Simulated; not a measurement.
# YTa2P3: a trial structure relaxed, part 2 of 3

Where does this trial cell of YTa2P3 go when cell and atoms are let free?

DFT PBE, scalar-relativistic, plane waves, PAW. The steps go on from the part before.

## 3. A loose first relaxation

input.yaml, as its differences from that of step 2:

```diff
@@ -25 +25,6 @@
   eigenvalues: true
+relax:
+  adjacent_minimum: "off"
+  f_tol: 0.04
+  max_steps: 70
+  cell: { stress_tol: 0.4 }
```

On the command line:

```sh
dft run input.yaml --threads 1 --pin off --max-ram 2560MiB --backend cpu --events-out ev --progress --plain --runs-dir out
```

The log of the run:

```text
Warning: RAYON_NUM_THREADS=1 ignored (pool sized by the plan → 1); use --threads N
Engine: dft, x86_64-unknown-linux-gnu
[... 5 set-up lines as earlier in the session ...]
  parameter kappa = 0.804
  parameter beta = 0.06672455060314922
  exchange = pbe_x(kappa = kappa, mu = beta*pi^2/3)
  correlation = pbe_c(beta = beta)
Crystal: 6 atoms, lattice volume = 125.370 Å³
Basis set: ecut = 420 eV, 2415 PW (Γ), exchange–correlation on 48×48×144 points (8 copies of the dense FFT grid, shifted against one another)
Bands: 32, of which v1, the nominal top of the filled ones, is band 26 counted from 1 (25 counted from 0)
[... 1 set-up line as earlier in the session ...]
Space group: Cmmm (ITA 65), of the structure as read, at distance tolerance 5.0e-5 Å
k-points: 26 of 72
Non-local potential: Y, projectors of the file, l = 0: 3, l = 1: 2, l = 2: 2, l = 3: 1
Non-local potential: Ta, projectors of the file, l = 0: 3, l = 1: 2, l = 2: 2, l = 3: 1
Non-local potential: P, projectors of the file, l = 0: 2, l = 1: 2, l = 2: 2
PAW form: soft (Blöchl's): semilocal exchange-correlation on the pseudo side does not see the compensation charge
PAW one-centre angular grid: Y, 590 points (default); XC on 64 Gauss nodes
PAW one-centre angular grid: Ta, 590 points (default); XC on 64 Gauss nodes
PAW one-centre angular grid: P, 110 points (default); XC on 64 Gauss nodes
Initial density: superposition of atomic densities (neutral atoms: chi_scale 0, normalization atom), corrected by the library's trained network
Initial wavefunctions: pseudopotential atomic-orbital guess
Functional: x = pbe(κ = 0.804, μ = 0.2195149727645171), c = pbe(β = 0.06672455060314922)
SCF iter   1: F=—  HF=-25974.242192 eV  |F-HF|=—  |Δ(HF+E_count)|=         —  Δρ=7.93e-3  dr2=1.72e-1  ethr=1.77e-3  ⟨swp⟩=6.8  Hψ=3928  notcnv=0
preconditioner: auto → Kerker (q_TF=auto, 2.356 Å⁻¹)  [metal: Δε(μ)=0.042 eV  Ē_g=5.594 eV  σ=0.100 eV  W_gap=0.23  n_scr=26 (ndim 8)  ℏωp=17.5 eV  f_vac=0.000  D(μ)=4.83/eV (n_scr^D=42)]
SCF iter   2: F=—  HF=-25974.225291 eV  |F-HF|=—  |Δ(HF+E_count)|=   1.69e-2  Δρ=4.47e-3  dr2=5.76e-2  ethr=3.31e-4  ⟨swp⟩=1.2  Hψ=1045  notcnv=0  defer=1
SCF iter   3: F=—  HF=-25974.217373 eV  |F-HF|=—  |Δ(HF+E_count)|=   7.92e-3  Δρ=6.86e-4  dr2=1.25e-3  ethr=1.11e-4  ⟨swp⟩=2.1  Hψ=1030  notcnv=0  defer=1
SCF iter   4: F=—  HF=-25974.217215 eV  |F-HF|=—  |Δ(HF+E_count)|=   1.58e-4  Δρ=1.87e-4  dr2=9.66e-5  ethr=2.41e-6  ⟨swp⟩=2.0  Hψ=1090  notcnv=0  defer=1
SCF iter   5: F=—  HF=-25974.217254 eV  |F-HF|=—  |Δ(HF+E_count)|=   3.90e-5  Δρ=6.97e-5  dr2=1.70e-5  ethr=1.86e-7  ⟨swp⟩=2.4  Hψ=1316  notcnv=0  defer=3
SCF iter   6: F=—  HF=-25974.217255 eV  |F-HF|=—  |Δ(HF+E_count)|=   1.47e-6  Δρ=1.76e-5  dr2=1.22e-6  ethr=3.27e-8  ⟨swp⟩=2.0  Hψ=942  notcnv=0  defer=3
SCF iter   7: F=-25974.217255 eV  HF=-25974.217255 eV  |F-HF|=1.53e-8  |Δ(HF+E_count)|=   1.72e-7  Δρ=4.79e-6  dr2=4.19e-8  ethr=1.92e-10  ⟨swp⟩=8.8  Hψ=4056  notcnv=0
SCF 1 converged in 7 iterations: F = -25974.217255 eV  dr2 = 4.19e-8
relax step   1: F+E_penalty+E_count = -25974.21725526 eV  Δ(F+E_penalty+E_count) = +0.000e0 eV  max|allowed force component| = 2.990e0 eV/Å  Δτ_max = 0.0000 Å  P = +24.170 GPa  Ω = 125.370 Å³  (7 SCF iters, dr2 threshold 1.00e-7 eV, accepted)
Crystal: 6 atoms, lattice volume = 133.345 Å³
Basis set: ecut = 420 eV, 2557 PW (Γ), exchange–correlation on 48×48×144 points (8 copies of the dense FFT grid, shifted against one another)
Initial density: handed on by an earlier stage of this run
Initial wavefunctions: those handed on with the density
iter 1 solved again at ethr=1.98e-3 eV; its pass at ethr=3.10e-3 eV (dr2=1.03e0 eV) is discarded
SCF iter   1: F=—  HF=-25976.419778 eV  |F-HF|=—  |Δ(HF+E_count)|=         —  Δρ=1.55e-2  dr2=1.03e0  ethr=1.98e-3  ⟨swp⟩=1.0  Hψ=5253  notcnv=0
preconditioner: auto → Kerker (q_TF=auto, 2.332 Å⁻¹)  [metal: Δε(μ)=0.038 eV  Ē_g=5.419 eV  σ=0.100 eV  W_gap=0.21  n_scr=26 (ndim 8)  ℏωp=17.0 eV  f_vac=0.000  D(μ)=2.53/eV (n_scr^D=16)]
SCF iter   2: F=—  HF=-25976.282157 eV  |F-HF|=—  |Δ(HF+E_count)|=   1.38e-1  Δρ=8.26e-3  dr2=3.63e-1  ethr=1.98e-3  ⟨swp⟩=1.6  Hψ=890  notcnv=0
SCF iter   3: F=—  HF=-25976.212267 eV  |F-HF|=—  |Δ(HF+E_count)|=   6.99e-2  Δρ=1.90e-3  dr2=2.92e-2  ethr=6.97e-4  ⟨swp⟩=2.3  Hψ=1176  notcnv=0
SCF iter   4: F=—  HF=-25976.208353 eV  |F-HF|=—  |Δ(HF+E_count)|=   3.91e-3  Δρ=6.13e-4  dr2=2.44e-3  ethr=5.62e-5  ⟨swp⟩=1.3  Hψ=1055  notcnv=0
SCF iter   5: F=—  HF=-25976.208123 eV  |F-HF|=—  |Δ(HF+E_count)|=   2.30e-4  Δρ=2.12e-4  dr2=1.05e-4  ethr=4.69e-6  ⟨swp⟩=2.1  Hψ=1089  notcnv=0
SCF iter   6: F=—  HF=-25976.208145 eV  |F-HF|=—  |Δ(HF+E_count)|=   2.14e-5  Δρ=6.17e-5  dr2=1.62e-5  ethr=2.02e-7  ⟨swp⟩=2.0  Hψ=1189  notcnv=0
SCF iter   7: F=—  HF=-25976.208147 eV  |F-HF|=—  |Δ(HF+E_count)|=   2.50e-6  Δρ=1.71e-5  dr2=9.00e-7  ethr=3.11e-8  ⟨swp⟩=2.0  Hψ=1106  notcnv=0
SCF iter   8: F=-25976.208148 eV  HF=-25976.208148 eV  |F-HF|=3.35e-10  |Δ(HF+E_count)|=   1.64e-7  Δρ=3.08e-6  dr2=2.09e-8  ethr=1.15e-9  ⟨swp⟩=8.7  Hψ=3692  notcnv=0
SCF 2 converged in 8 iterations: F = -25976.208148 eV  dr2 = 2.09e-8
relax step   2: F+E_penalty+E_count = -25976.20814750 eV  Δ(F+E_penalty+E_count) = -1.991e0 eV  max|allowed force component| = 2.009e0 eV/Å  Δτ_max = 0.0709 Å  P = +10.482 GPa  Ω = 133.345 Å³  energy of the carried Pulay correction = -1.459e-3 eV  (8 SCF iters, dr2 threshold 6.00e-7 eV, accepted)
Crystal: 6 atoms, lattice volume = 135.000 Å³
Basis set: ecut = 420 eV, 2669 PW (Γ), exchange–correlation on 48×48×144 points (8 copies of the dense FFT grid, shifted against one another)
iter 1 solved again at ethr=8.66e-4 eV; its pass at ethr=3.10e-3 eV (dr2=4.50e-1 eV) is discarded
SCF iter   1: F=—  HF=-25977.903353 eV  |F-HF|=—  |Δ(HF+E_count)|=         —  Δρ=1.11e-2  dr2=4.53e-1  ethr=8.66e-4  ⟨swp⟩=1.3  Hψ=5591  notcnv=0
preconditioner: auto → Kerker (q_TF=auto, 2.327 Å⁻¹)  [metal: Δε(μ)=0.021 eV  Ē_g=5.470 eV  σ=0.100 eV  W_gap=0.12  n_scr=28 (ndim 8)  ℏωp=16.9 eV  f_vac=0.000  D(μ)=4.15/eV (n_scr^D=28)]
SCF iter   2: F=—  HF=-25977.844641 eV  |F-HF|=—  |Δ(HF+E_count)|=   5.87e-2  Δρ=6.13e-3  dr2=1.72e-1  ethr=8.66e-4  ⟨swp⟩=1.5  Hψ=874  notcnv=0
SCF iter   3: F=—  HF=-25977.811784 eV  |F-HF|=—  |Δ(HF+E_count)|=   3.29e-2  Δρ=1.11e-3  dr2=1.14e-2  ethr=3.31e-4  ⟨swp⟩=2.2  Hψ=1099  notcnv=0
SCF iter   4: F=—  HF=-25977.810110 eV  |F-HF|=—  |Δ(HF+E_count)|=   1.67e-3  Δρ=3.56e-4  dr2=4.52e-4  ethr=2.20e-5  ⟨swp⟩=1.9  Hψ=1111  notcnv=0
SCF iter   5: F=—  HF=-25977.810030 eV  |F-HF|=—  |Δ(HF+E_count)|=   8.03e-5  Δρ=1.03e-4  dr2=2.89e-5  ethr=8.70e-7  ⟨swp⟩=2.1  Hψ=1125  notcnv=0
SCF iter   6: F=—  HF=-25977.810033 eV  |F-HF|=—  |Δ(HF+E_count)|=   2.94e-6  Δρ=2.96e-5  dr2=2.57e-6  ethr=5.56e-8  ⟨swp⟩=2.0  Hψ=1185  notcnv=0
SCF iter   7: F=-25977.810034 eV  HF=-25977.810033 eV  |F-HF|=2.36e-8  |Δ(HF+E_count)|=   6.76e-7  Δρ=8.68e-6  dr2=1.99e-7  ethr=1.15e-9  ⟨swp⟩=9.9  Hψ=3920  notcnv=0
SCF 3 converged in 7 iterations: F = -25977.810034 eV  dr2 = 1.99e-7
relax step   3: F+E_penalty+E_count = -25977.81003351 eV  Δ(F+E_penalty+E_count) = -1.602e0 eV  max|allowed force component| = 7.302e-1 eV/Å  Δτ_max = 0.1704 Å  P = +3.046 GPa  Ω = 135.000 Å³  energy of the carried Pulay correction = -1.750e-3 eV  (7 SCF iters, dr2 threshold 6.00e-7 eV, accepted)
Crystal: 6 atoms, lattice volume = 137.149 Å³
Basis set: ecut = 420 eV, 2671 PW (Γ), exchange–correlation on 48×48×144 points (8 copies of the dense FFT grid, shifted against one another)
iter 1 solved again at ethr=2.24e-4 eV; its pass at ethr=3.10e-3 eV (dr2=1.17e-1 eV) is discarded
SCF iter   1: F=—  HF=-25978.219650 eV  |F-HF|=—  |Δ(HF+E_count)|=         —  Δρ=6.18e-3  dr2=1.18e-1  ethr=2.24e-4  ⟨swp⟩=1.3  Hψ=5379  notcnv=0
preconditioner: auto → Kerker (q_TF=auto, 2.321 Å⁻¹)  [metal: Δε(μ)=0.122 eV  Ē_g=5.523 eV  σ=0.100 eV  W_gap=0.47  n_scr=28 (ndim 8)  ℏωp=16.8 eV  f_vac=0.000  D(μ)=4.94/eV (n_scr^D=38)]
SCF iter   2: F=—  HF=-25978.200796 eV  |F-HF|=—  |Δ(HF+E_count)|=   1.89e-2  Δρ=3.57e-3  dr2=4.32e-2  ethr=2.24e-4  ⟨swp⟩=1.3  Hψ=849  notcnv=0
SCF iter   3: F=—  HF=-25978.190607 eV  |F-HF|=—  |Δ(HF+E_count)|=   1.02e-2  Δρ=4.65e-4  dr2=4.61e-4  ethr=8.30e-5  ⟨swp⟩=2.0  Hψ=1092  notcnv=0
SCF iter   4: F=—  HF=-25978.190573 eV  |F-HF|=—  |Δ(HF+E_count)|=   3.32e-5  Δρ=1.63e-4  dr2=9.41e-5  ethr=8.87e-7  ⟨swp⟩=2.2  Hψ=1239  notcnv=0
SCF iter   5: F=—  HF=-25978.190566 eV  |F-HF|=—  |Δ(HF+E_count)|=   6.98e-6  Δρ=4.42e-5  dr2=5.60e-6  ethr=1.81e-7  ⟨swp⟩=2.0  Hψ=1068  notcnv=0
SCF iter   6: F=-25978.190567 eV  HF=-25978.190567 eV  |F-HF|=8.92e-8  |Δ(HF+E_count)|=   7.94e-7  Δρ=1.36e-5  dr2=3.27e-7  ethr=1.15e-9  ⟨swp⟩=9.7  Hψ=4235  notcnv=0
SCF 4 converged in 6 iterations: F = -25978.190567 eV  dr2 = 3.27e-7
relax step   4: F+E_penalty+E_count = -25978.19056735 eV  Δ(F+E_penalty+E_count) = -3.805e-1 eV  max|allowed force component| = 7.936e-1 eV/Å  Δτ_max = 0.0181 Å  P = +0.690 GPa  Ω = 137.149 Å³  energy of the carried Pulay correction = -2.124e-3 eV  (6 SCF iters, dr2 threshold 6.00e-7 eV, accepted)
Crystal: 6 atoms, lattice volume = 137.719 Å³
Basis set: ecut = 420 eV, 2679 PW (Γ), exchange–correlation on 48×48×144 points (8 copies of the dense FFT grid, shifted against one another)
iter 1 solved again at ethr=1.53e-4 eV; its pass at ethr=3.10e-3 eV (dr2=7.95e-2 eV) is discarded
SCF iter   1: F=—  HF=-25978.275423 eV  |F-HF|=—  |Δ(HF+E_count)|=         —  Δρ=4.44e-3  dr2=8.04e-2  ethr=1.53e-4  ⟨swp⟩=1.6  Hψ=5193  notcnv=0
preconditioner: auto → Kerker (q_TF=auto, 2.319 Å⁻¹)  [metal: Δε(μ)=0.034 eV  Ē_g=5.522 eV  σ=0.100 eV  W_gap=0.19  n_scr=30 (ndim 8)  ℏωp=16.7 eV  f_vac=0.000  D(μ)=6.67/eV (n_scr^D=56)]
SCF iter   2: F=—  HF=-25978.267763 eV  |F-HF|=—  |Δ(HF+E_count)|=   7.66e-3  Δρ=2.10e-3  dr2=1.70e-2  ethr=1.53e-4  ⟨swp⟩=1.2  Hψ=843  notcnv=0
SCF iter   3: F=—  HF=-25978.265311 eV  |F-HF|=—  |Δ(HF+E_count)|=   2.45e-3  Δρ=3.76e-4  dr2=2.55e-4  ethr=3.26e-5  ⟨swp⟩=1.8  Hψ=938  notcnv=0
SCF iter   4: F=—  HF=-25978.265313 eV  |F-HF|=—  |Δ(HF+E_count)|=   2.24e-6  Δρ=1.05e-4  dr2=2.10e-5  ethr=4.90e-7  ⟨swp⟩=2.8  Hψ=1413  notcnv=0
SCF iter   5: F=—  HF=-25978.265314 eV  |F-HF|=—  |Δ(HF+E_count)|=   9.07e-7  Δρ=2.56e-5  dr2=1.95e-6  ethr=4.04e-8  ⟨swp⟩=2.3  Hψ=1156  notcnv=0
SCF iter   6: F=-25978.265314 eV  HF=-25978.265314 eV  |F-HF|=8.26e-9  |Δ(HF+E_count)|=   1.64e-7  Δρ=7.43e-6  dr2=1.32e-7  ethr=1.15e-9  ⟨swp⟩=8.4  Hψ=3769  notcnv=0
SCF 5 converged in 6 iterations: F = -25978.265314 eV  dr2 = 1.32e-7
relax step   5: F+E_penalty+E_count = -25978.26531387 eV  Δ(F+E_penalty+E_count) = -7.475e-2 eV  max|allowed force component| = 3.121e-1 eV/Å  Δτ_max = 0.0417 Å  P = -0.447 GPa  Ω = 137.719 Å³  energy of the carried Pulay correction = -2.222e-3 eV  (6 SCF iters, dr2 threshold 6.00e-7 eV, accepted)
Crystal: 6 atoms, lattice volume = 136.171 Å³
Basis set: ecut = 420 eV, 2655 PW (Γ), exchange–correlation on 48×48×144 points (8 copies of the dense FFT grid, shifted against one another)
iter 1 solved again at ethr=1.02e-4 eV; its pass at ethr=3.10e-3 eV (dr2=5.33e-2 eV) is discarded
SCF iter   1: F=—  HF=-25978.279098 eV  |F-HF|=—  |Δ(HF+E_count)|=         —  Δρ=2.80e-3  dr2=5.30e-2  ethr=1.02e-4  ⟨swp⟩=1.4  Hψ=4513  notcnv=0
preconditioner: auto → Kerker (q_TF=auto, 2.324 Å⁻¹)  [metal: Δε(μ)=0.022 eV  Ē_g=5.569 eV  σ=0.100 eV  W_gap=0.12  n_scr=30 (ndim 8)  ℏωp=16.8 eV  f_vac=0.000  D(μ)=6.47/eV (n_scr^D=56)]
SCF iter   2: F=—  HF=-25978.276278 eV  |F-HF|=—  |Δ(HF+E_count)|=   2.82e-3  Δρ=1.41e-3  dr2=1.20e-2  ethr=1.02e-4  ⟨swp⟩=1.1  Hψ=835  notcnv=0
SCF iter   3: F=—  HF=-25978.275211 eV  |F-HF|=—  |Δ(HF+E_count)|=   1.07e-3  Δρ=2.29e-4  dr2=1.57e-4  ethr=2.32e-5  ⟨swp⟩=2.0  Hψ=938  notcnv=0
SCF iter   4: F=—  HF=-25978.275180 eV  |F-HF|=—  |Δ(HF+E_count)|=   3.16e-5  Δρ=6.17e-5  dr2=1.68e-5  ethr=3.03e-7  ⟨swp⟩=2.1  Hψ=1145  notcnv=0
SCF iter   5: F=—  HF=-25978.275179 eV  |F-HF|=—  |Δ(HF+E_count)|=   7.87e-7  Δρ=2.36e-5  dr2=1.52e-6  ethr=3.23e-8  ⟨swp⟩=2.0  Hψ=1078  notcnv=0
SCF iter   6: F=-25978.275179 eV  HF=-25978.275179 eV  |F-HF|=6.50e-8  |Δ(HF+E_count)|=   1.04e-7  Δρ=7.14e-6  dr2=1.61e-7  ethr=1.15e-9  ⟨swp⟩=8.4  Hψ=3720  notcnv=0
SCF 6 converged in 6 iterations: F = -25978.275179 eV  dr2 = 1.61e-7
relax step   6: F+E_penalty+E_count = -25978.27517884 eV  Δ(F+E_penalty+E_count) = -9.865e-3 eV  max|allowed force component| = 5.843e-3 eV/Å  Δτ_max = 0.0275 Å  P = +0.146 GPa  Ω = 136.171 Å³  energy of the carried Pulay correction = -1.954e-3 eV  (6 SCF iters, dr2 threshold 6.00e-7 eV, accepted)
Basis set: ecut = 420 eV, 2655 PW (Γ), exchange–correlation on 54×54×128 points (8 copies of the dense FFT grid, shifted against one another)
Initial wavefunctions: pseudopotential atomic-orbital guess (no wavefunctions were taken with the density)
iter 1 solved again at ethr=4.00e-7 eV; its pass at ethr=3.10e-3 eV (dr2=2.08e-4 eV) is discarded
SCF iter   1: F=—  HF=-25978.287409 eV  |F-HF|=—  |Δ(HF+E_count)|=         —  Δρ=4.19e-4  dr2=1.98e-5  ethr=4.00e-7  ⟨swp⟩=4.0  Hψ=6370  notcnv=0
preconditioner: auto → Kerker (q_TF=auto, 2.324 Å⁻¹)  [metal: Δε(μ)=0.041 eV  Ē_g=5.583 eV  σ=0.100 eV  W_gap=0.23  n_scr=30 (ndim 8)  ℏωp=16.8 eV  f_vac=0.000  D(μ)=6.20/eV (n_scr^D=56)]
SCF iter   2: F=—  HF=-25978.287753 eV  |F-HF|=—  |Δ(HF+E_count)|=   3.44e-4  Δρ=2.19e-4  dr2=5.40e-6  ethr=3.80e-8  ⟨swp⟩=2.0  Hψ=1123  notcnv=0
SCF iter   3: F=—  HF=-25978.287868 eV  |F-HF|=—  |Δ(HF+E_count)|=   1.15e-4  Δρ=7.07e-6  dr2=2.75e-8  ethr=1.04e-8  ⟨swp⟩=2.1  Hψ=1362  notcnv=0
SCF iter   4: F=—  HF=-25978.287870 eV  |F-HF|=—  |Δ(HF+E_count)|=   2.25e-6  Δρ=1.46e-6  dr2=4.70e-9  ethr=5.28e-11  ⟨swp⟩=2.1  Hψ=1440  notcnv=0
iter 5 did not close the SCF: its close was put off for the readings that it lacked (scf_convergence_deferred on its scf_iter line)
SCF iter   5: F=-25978.287870 eV  HF=-25978.287870 eV  |F-HF|=2.91e-11  |Δ(HF+E_count)|=   1.17e-9  Δρ=4.12e-7  dr2=5.26e-10  ethr=9.04e-12  ⟨swp⟩=1.9  Hψ=957  notcnv=0
SCF iter   6: F=-25978.287870 eV  HF=-25978.287870 eV  |F-HF|=2.18e-11  |Δ(HF+E_count)|=  1.75e-10  Δρ=1.05e-7  dr2=3.16e-11  ethr=1.01e-12  ⟨swp⟩=5.0  Hψ=3310  notcnv=0
SCF 7 converged in 6 iterations: F = -25978.287870 eV  dr2 = 3.16e-11
relax step   7: F+E_penalty+E_count = -25978.28786986 eV  Δ(F+E_penalty+E_count) = -1.269e-2 eV  max|allowed force component| = 5.814e-3 eV/Å  Δτ_max = 0.0000 Å  P = +0.252 GPa  Ω = 136.171 Å³  stress off target by 3.37e-1 GPa  SCF on the basis re-selected at this cell (its energy is not comparable with the rows above)  (6 SCF iters)
basis re-selected at this cell: Δ(F+E_penalty+E_count) = -1.269e-2 eV, ΔP = +0.105 GPa vs the last step (what re-selecting the basis moved, of the pressure what is left beyond the Pulay correction that the steps carried, after the strain that the cell walked since its last selection, with what the two solves' SCF thresholds leave and, on support functions, any second-order correction that the steps lacked; it is no measure of the basis error at this ecutwfc). The dense FFT grid was sized anew with the basis: this SCF ran on 27×27×64 points, the steps before it on 24×24×72, so part of this shift can come from that change (see relax.cell in the input reference). This SCF's stress stands 3.37e-1 GPa from its target on what of the cell is left free (relax.cell.stress_tol is 4.00e-1 GPa) and its largest allowed force component is 5.81e-3 eV/Å (relax.f_tol is 4.00e-2 eV/Å): within both
SCF converged after 6 iterations
Free energy (F): -25978.287870 eV
Harris-Foulkes:  -25978.287870 eV  (|F-HF|=2.18e-11)
Internal energy: -25978.256887 eV  (E = F + TS)
E sigma→0 (E₀):  -25978.272378 eV
Entropy (-TS):   -0.030983 eV (-5.164 meV/atom)
Fermi energy:    10.225603 eV
--- Per-component energies (eV) ---
  E_band       = -503.239772
  E_kinetic    = 1244.809814
  E_local      = -3312.698831  (includes V_loc(G=0)·N_el)
  E_nonlocal   = 182.919839
  E_hartree    = 1234.499862
  E_xc         = -791.839876
  E_vxc        = -785.707932  (∫ρ·V_xc dr)
  E_paw        = -21326.753119  (= ΣΔE_a)
  E_vpaw       = -301.562693  (= ΣTr[D̂ρ^β])
  E_aug_tail   = 0.000326  (compensation charges beyond the density's cutoff)
  E_ewald      = -3209.194902
  E_smearing   = -0.030983  (= −TS)
  E_closure    = 0.000000  (closes the sum)
  Σ components = -25978.287870   (vs F -25978.287870, Δ=0.00e0)
--- Forces (eV/Å), atoms counted from 1 ---
  atom   1  Y     -0.00000000     0.00000000     0.00000000
  atom   2  Ta     0.00000000     0.00000000     0.00000000
  atom   3  Ta    -0.00000000     0.00000000     0.00000000
  atom   4  P      0.00000000     0.00000000     0.00581369
  atom   5  P      0.00000000     0.00000000    -0.00581369
  atom   6  P      0.00000000     0.00000000     0.00000000
  max |Σ_I F_I| component: 1.26e-29 eV/Å
--- Stress (GPa, compression-positive) ---
        0.337427       0.000000       0.000000
        0.000000       0.088042       0.000000
        0.000000       0.000000       0.329170
  P = ⅓ Tr σ = 0.2515 GPa (2.515 kbar)
--- Band table (eV; the first three rows and the last of 26) ---
  k-point 0: bands = ["-58.2816", "-57.1879", "-32.8264", "-25.0575", "-24.8975", "-24.8907", "-23.8868", "-23.5128", "-23.5074", "-12.9292", "-12.7694", "-12.7684", "-2.8438", "-0.6014", "0.7036", "4.8382", "5.5424", "6.3069", "7.4199", "7.8279", "7.9799", "7.9814", "8.0045", "8.0172", "9.1915", "10.1815", "10.6913", "10.7038", "11.0151", "11.0172", "11.8742", "12.6720"]
  k-point 1: bands = ["-58.2816", "-57.1879", "-32.8264", "-25.0575", "-24.8975", "-24.8907", "-23.8868", "-23.5128", "-23.5074", "-12.9292", "-12.7694", "-12.7684", "-2.7712", "-1.0511", "1.6462", "3.5846", "5.6511", "6.3075", "7.4199", "7.6200", "7.6247", "8.9711", "8.9781", "9.1864", "9.2043", "9.2480", "9.2559", "10.3716", "11.5665", "11.8739", "12.2306", "12.2336"]
  k-point 2: bands = ["-58.2794", "-57.1900", "-32.8236", "-25.0526", "-24.8508", "-24.8408", "-23.8909", "-23.5843", "-23.5738", "-12.9236", "-12.8333", "-12.7614", "-2.6585", "-0.5294", "0.8843", "5.2382", "5.5525", "6.5582", "6.8456", "7.5030", "7.5379", "7.8089", "7.9151", "8.1894", "9.3474", "10.3444", "10.4381", "10.6915", "10.8530", "11.3436", "11.9642", "12.7982"]
  k-point 25: bands = ["-58.2719", "-57.1953", "-32.8042", "-25.0473", "-25.0417", "-25.0339", "-23.8990", "-23.4213", "-23.4169", "-12.9456", "-12.9452", "-12.8887", "-2.1652", "-0.2406", "2.5260", "4.7736", "5.7562", "5.7597", "6.9685", "6.9714", "7.3877", "7.4008", "7.4030", "7.7078", "10.0688", "10.2550", "10.9833", "10.9891", "11.1415", "11.2694", "11.2700", "12.2839"]
--- Relaxed structure (6 steps of the walk, 6 accepted, 1 SCFs on fresh bases) ---
  F+E_penalty+E_count = -25978.28786986 eV   max|allowed force component| = 5.814e-3 eV/Å   (the final SCF, on the basis selected at the relaxed cell)
  cell:  # Å, volume = 136.1708 Å³
    - [2.705384780986508, -2.7089633951641603, 0.0]
    - [2.705384780986508, 2.7089633951641603, 0.0]
    - [0.0, 0.0, 9.290128379645061]
  atoms:
    - { symbol: Y, position: [0.5, 0.5, 0.0] }
    - { symbol: Ta, position: [-2.8761628735951614e-36, -2.879111309664722e-36, 0.5] }
    - { symbol: Ta, position: [0.5, 0.5, 0.5] }
    - { symbol: P, position: [5.058899819332204e-38, 5.648587033244323e-38, 0.24444186628545655] }
    - { symbol: P, position: [5.058899819332204e-38, 5.648587033244323e-38, 0.7555581337145435] }
    - { symbol: P, position: [1.4858576600500953e-38, 1.1910140530940363e-38, 0.0] }
```

Run time: 1.9 min. Hardware: 1 thread of Intel Xeon at 2.50GHz (Skylake/Cascade Lake), shared host; peak memory 0.47 GiB.

The steps of the relaxation:

| step | E - E(step 1) (eV/cell) | largest force component (eV/Å) | pressure (GPa) | volume (Å³) |
| --- | --- | --- | --- | --- |
| 1 | 0.0000 | 2.9900 | 24.17 | 125.37 |
| 2 | -1.9909 | 2.0094 | 10.48 | 133.34 |
| 3 | -3.5928 | 0.7302 | 3.05 | 135.00 |
| 4 | -3.9733 | 0.7936 | 0.69 | 137.15 |
| 5 | -4.0481 | 0.3121 | -0.45 | 137.72 |
| 6 | -4.0579 | 0.0058 | 0.15 | 136.17 |
| 7 | -4.0706 | 0.0058 | 0.25 | 136.17 |

Step 1 is the start. Step 7 repeats the geometry before it on a plane-wave basis chosen anew for that cell, so its energy need not be comparable with the rows above.

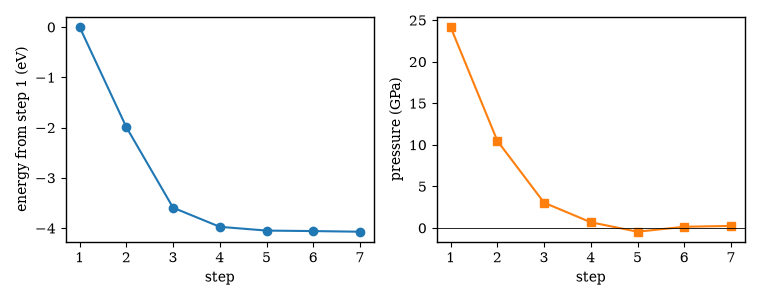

Energy and pressure along the relaxation.

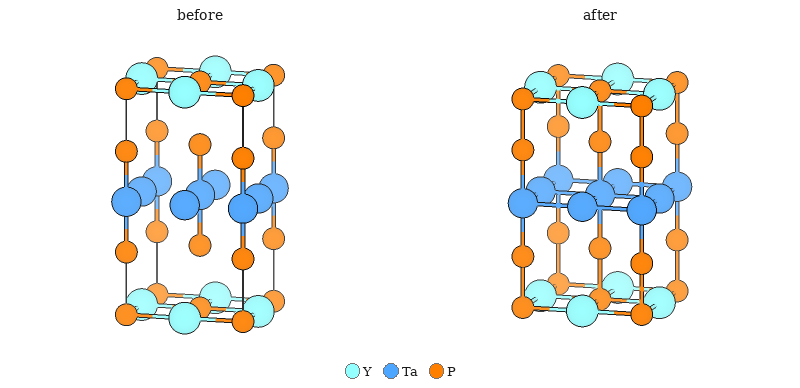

Before and after, at one scale.

Lengths and angles in the start's conventional setting:

|  | before | after | change |
| --- | --- | --- | --- |
| a (Å) | 4.684 | 5.411 | +15.5 % |
| b (Å) | 5.316 | 5.418 | +1.9 % |
| c (Å) | 10.070 | 9.290 | -7.7 % |
| volume (Å³/atom) | 20.90 | 22.70 | +8.6 % |
| shortest distance (Å) | 2.245 | 2.271 | +1.2 % |
| space group (0.01 Å) | Cmmm | Cmmm | same |

The run keeps the 8 symmetry operations of the start, so it could not have lowered the symmetry.

[end of part 2 of 3]
